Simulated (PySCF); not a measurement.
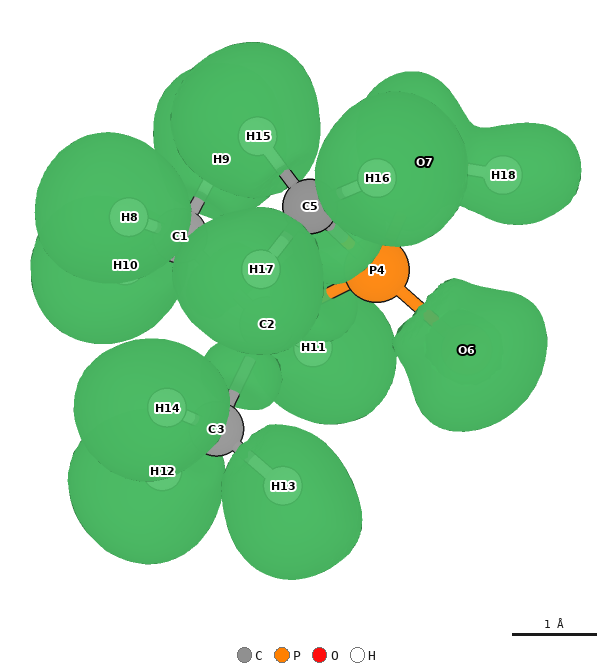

*C4H11O2P. Isosurface of the ELF at 0.75 (green), seen at an oblique angle. Core shells and regions of very low density are left out.*

Geometry: GFN2-xTB.

Theory: PySCF 2.14.0, PBE0/pcSseg-1, SCF density, gas phase, non-relativistic.

Input file:

```
{"job": {"kind": "nmr", "xc": "PBE0", "basis": "pcSseg-1"}, "charge": 0, "multiplicity": 1}
C     -1.283253    -1.173860    -0.228189
C     -0.748886    -0.029883     0.617723
C     -1.373037     1.309924     0.260941
P      1.088458     0.117155     0.502553
C      1.571721     0.201203    -1.262033
O      1.672842     1.159250     1.357226
O      1.610010    -1.351968     0.944425
H     -1.191100    -0.942762    -1.287203
H     -0.730235    -2.086927    -0.020449
H     -2.335534    -1.346728    -0.008928
H     -0.931945    -0.239050     1.679385
H     -2.437656     1.311093     0.488575
H     -0.890167     2.102395     0.828990
H     -1.248253     1.521025    -0.799934
H      1.287628    -0.702903    -1.789015
H      2.652514     0.320671    -1.288090
H      1.111081     1.069506    -1.723209
H      2.167051    -1.231823     1.715574
```

Command:

```sh
OMP_NUM_THREADS=1 python probes_run.py task.json out
```

Q: Identify the bonds, lone pairs and shells in this picture.

A: At this value the surface marks out two regions between bonded C–C atoms (shared pairs), two regions between bonded C–P atoms (shared pairs), ten regions around hydrogen nuclei, one region wrapped around O (its lone pairs, merged into a ring or cap) and one joined region spread over several atoms (H, O), in which their bonds and any lone pairs are merged. Profiles from the grid: P–O (1.47 Å): the ELF peaks at about 0.80 between the atoms (a short, strongly polar bond). C–C (1.52 Å): the ELF peaks at about 0.95 between the atoms, as expected for a covalent bond.

Timing: the PBE0/pcSseg-1 NMR shielding run behind this (18 atoms in its input) took 44 s of wall time on one thread of Intel Xeon Platinum 8259CL, with a peak memory of 0.83 GiB. The host was shared with other jobs.
